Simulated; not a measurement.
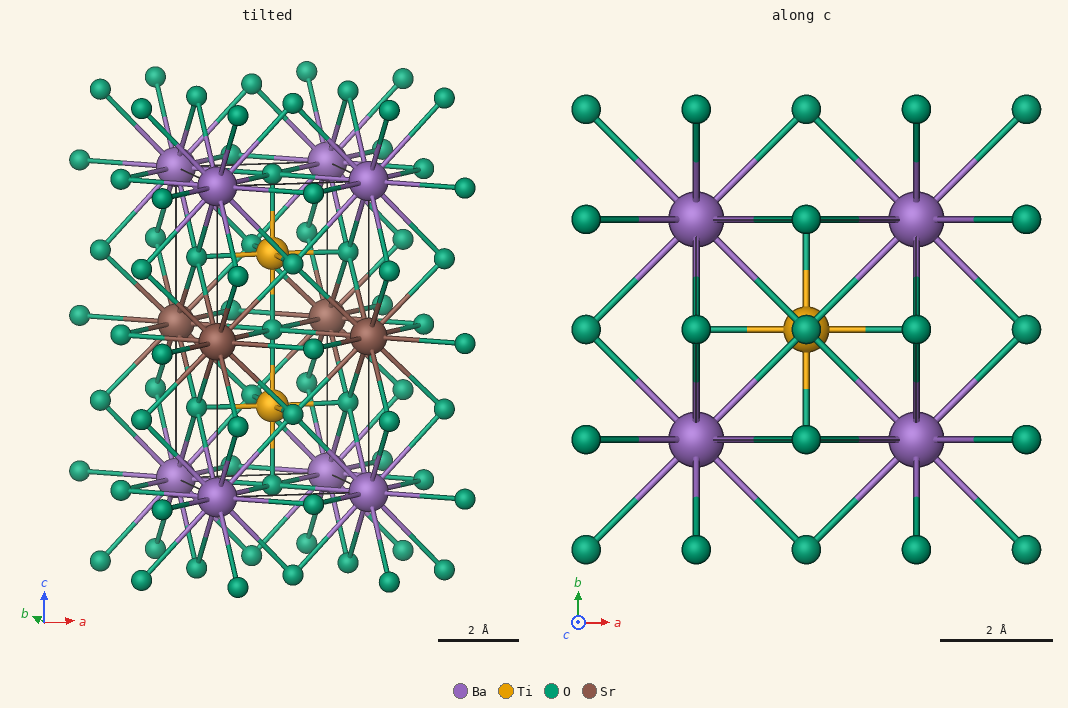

Ball-and-stick representation of a periodic structure, projected slightly off an axis and along the c axis. The edges of the conventional unit cell are marked. Some atoms of the next cells are drawn as well.

BaSrTi₂O₆, space group P4/mmm (No. 123), a = 3.95 Å, b = 3.95 Å, c = 7.90 Å, α = 90.00°, β = 90.00°, γ = 90.00°.

Run with difference of finished runs, DFT, PBE, plane waves, PAW and these settings: plane waves to 420 eV.

**How large a gap does the method give, if there is one?**

A semiconductor at this level, with a gap of 1.85 eV.

The structure was taken from a structure type filled with these elements by a generator (whether the compound takes this form wasn't checked). Earlier steps of the study may have refined or changed the cell and positions. It went into a calculation with the program.
